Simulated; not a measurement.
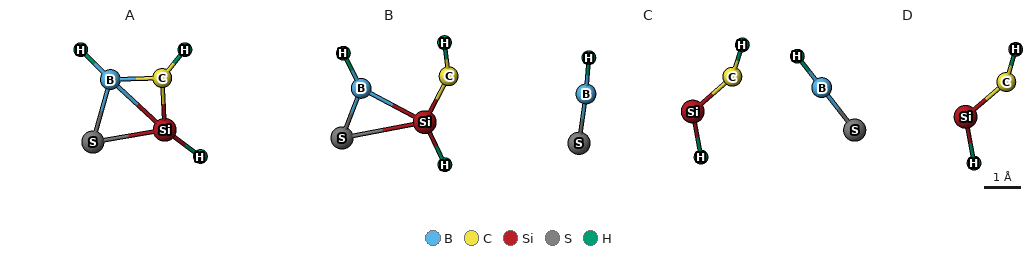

4 geometries from one relaxation of CH3BSSi, in shuffled order. A ball-and-stick model, seen at a tilt.



The calculation used an electronic-structure code, RKS PBE0-D4/def2-TZVP. (force threshold 0.005 eV/Å; at most 200 steps)

**Order the frames from highest to lowest energy.**

D, C, B, A. They are steps 0, 11, 17, 33, at +96.0 kcal/mol, +93.5 kcal/mol, +75.6 kcal/mol relative to the last. The largest moves after the best rigid fit, 1.92 Å, are those of B and C atoms. By element the largest moves are B 1.92 Å, C 1.90 Å, H 1.72 Å, Si 0.79 Å, S 0.62 Å. Some distances before and after: B–C 5.274 → 1.499 Å, B–Si 4.158 → 2.175 Å, S–Si 3.212 → 2.066 Å, B–S 1.622 → 1.949 Å. New bonds form, among them: B–C (5.27 → 1.50 Å), B–Si (4.16 → 2.18 Å), S–Si (3.21 → 2.07 Å). Bond angles that change, for instance: S–B–H 180.0° → 117.5°, C–Si–H 126.4° → 137.4°, Si–C–H 149.6° → 140.0°. Among other motions, torsion angles change about C–Si by about 175°. Over 31 accepted moves (33 points after the start) the energy falls by 96.0 kcal/mol. Largest force component: 0.82 eV/Å at the start, 0.0039 eV/Å at the end. The line search rejected the trial steps at points 23, 30 of the run, counted from 0.

Limits of the set-up: the start holds two separate molecules, 3.2 Å apart at their closest, whose relative position is a soft coordinate.

Timing: the PBE0-D4/def2-TZVP run behind this (7 atoms in its input) took 1.9 min of wall time on 2 threads of Arm Neoverse V1. Command: `dft run in.yaml --threads 2 --pin off --events-out ev --progress --plain --max-ram 4352MiB`. The host was shared, so the time is rough. The program was a development build.
